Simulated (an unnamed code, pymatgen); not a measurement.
# From a powder pattern to the unit cell

A single-phase powder gives the lines below with neutrons of λ = 1.622 Å. Its formula is Ba3V. Its calculated density is 4.29 g/cm³.

Simulated with pymatgen: kinematic powder neutron diffraction, constant wavelength, bound coherent scattering lengths of natural elements, Lorentz factor 1/(sin² θ cos θ), nuclear scattering alone; isotropic B of 0.36 Å² (Ba) and 0.51 Å² (V). Listed are the 25 strongest lines between 0° and 70°.

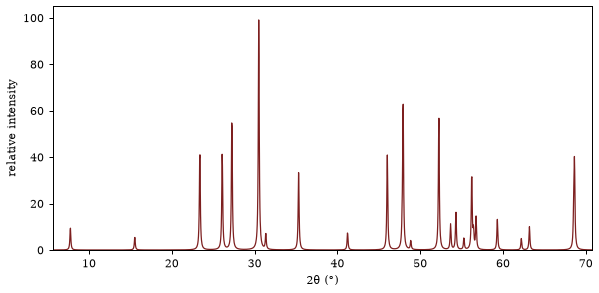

```tsv
2θ (°)	I
7.746	9.6
15.528	5.6
23.383	43.2
26.088	42.0
27.253	58.0
30.502	100.0
31.351	6.8
35.315	33.4
41.227	7.6
46.025	41.0
47.818	4.3
47.934	64.9
48.864	3.8
52.250	57.4
53.668	11.0
54.314	16.2
55.278	5.1
56.223	32.7
56.437	7.4
56.747	13.8
59.314	13.2
62.211	4.9
63.194	10.0
68.541	14.1
68.634	35.7
```

Find the lattice, the cell and the symmetry.

A cell with hexagonal axes accounts for every line: 1/d² = 4(h² + hk + k²)/(3a²) + l²/c². Least squares over the listed lines gives 4/(3a²) = 0.077452 and 1/c² = 0.006937 Å⁻².

| 2θ (°) | 1/d² obs | hkl | 1/d² calc |
| --- | --- | --- | --- |
| 7.746 | 0.00694 | 001 | 0.00694 |
| 15.528 | 0.02775 | 002 | 0.02775 |
| 23.383 | 0.06243 | 003 | 0.06243 |
| 26.088 | 0.07745 | 100 | 0.07745 |
| 27.253 | 0.08439 | 101 | 0.08439 |
| 30.502 | 0.10520 | 102 | 0.10520 |
| 31.351 | 0.11099 | 004 | 0.11099 |
| 35.315 | 0.13989 | 103 | 0.13989 |
| 41.227 | 0.18845 | 104 | 0.18845 |
| 46.025 | 0.23236 | 110 | 0.23236 |
| 47.818 | 0.24974 | 006 | 0.24974 |
| 47.934 | 0.25088 | 105 | 0.25088 |
| 48.864 | 0.26010 | 112 | 0.26011 |
| 52.250 | 0.29479 | 113 | 0.29479 |
| 53.668 | 0.30981 | 200 | 0.30981 |
| 54.314 | 0.31674 | 201 | 0.31675 |
| 55.278 | 0.32719 | 106 | 0.32719 |
| 56.223 | 0.33756 | 202 | 0.33756 |

(The table shows the first 18 lines; the rest index alike.) Cell: a = 4.1491 Å, c = 12.0063 Å; volume 179.0 Å³.

In the true structure no condition holds for general hkl: the lattice is primitive. The space group sets no further condition on zones or rows. Absences alone leave P3, P-3, P312, P321, P3m1, P31m, P-31m, P-3m1, P6, P-6, P6/m, P622, P6mm, P-6m2, P-62m and P6/mmm; intensities must choose among them.

Z = ρV/(1.6605 M) = 4.29 × 179.0/(1.6605 × 462.92) = 1.00, so Z = 1.

The pattern was computed from this structure, Ba₃V, P-6m2 (no. 187):

| site | atom | x | y | z |
| --- | --- | --- | --- | --- |
| 2i | Ba | 2/3 | 1/3 | 0.3021 |
| 1a | Ba | 0 | 0 | 0 |
| 1b | V | 0 | 0 | 1/2 |

A made-up structure: cell and coordinates come from a PBEsol relaxation of a made-up starting structure.

Run times and hardware (Ba3V), all on 4 threads of Arm Neoverse V2, shared host:

| program | run | level | atoms | k-mesh | cutoff | wall time |
| --- | --- | --- | --- | --- | --- | --- |
| pymatgen | neutron powder pattern | – | – | – | – | 1.2 s |
| unnamed code | cell relaxation | PBEsol, spin-polarised | 4 | 8×8×2 | 420 eV | 44 s |

[Logs are printed without paths, hosts, clocks, repeated set-up lines and the standing remarks that a program may print on its own settings, such as how far it seeks lower states.]

[A formula made up here can match a known compound.]
